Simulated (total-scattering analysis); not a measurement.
# Heating fcc Al: what happens to the pair distribution function

500 atoms of fcc Al were heated step by step at zero pressure. The method: classical molecular dynamics, Finnis-Sinclair Al potential (Mendelev, file Al_mm.eam.fs of the LAMMPS distribution). On the left stands the X-ray G(r) at four temperatures, each an average over 5.2 ps, on the right the mean square displacement along one direction.

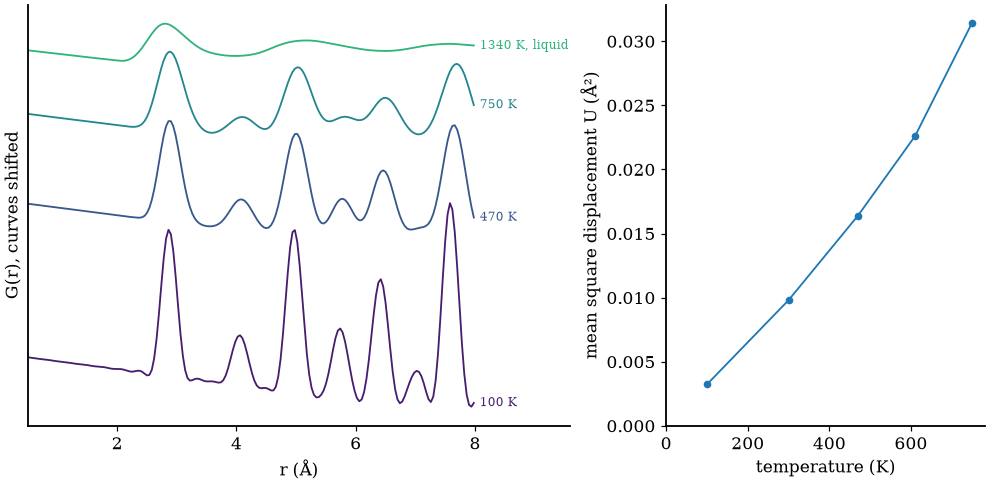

The peaks of G(r) are the distances between atoms; small ripples between them can come from the limited range of Q. Heating makes them wider and lower, since every atom swings further: U of Al grows from 0.0098 Å² at 300 K to 0.031 Å² at 750 K. Over that range T rises 2.5-fold and U 3.2-fold, more than in proportion, since the vibrations aren't quite harmonic. The motion is classical, so U goes to zero with the temperature; real atoms keep their zero-point motion. The crystal still holds at 750 K, and the run at 1340 K is liquid. A periodic crystal has no surface where melting could begin and overheats, so these runs only say that the potential's melting point lies below 1340 K.

Values given without a source come from calculations.

The run (LAMMPS, dynamics of 58013 steps in all, Al, 500 atoms) took 56 s on 1 thread of Arm Neoverse V1, shared host.
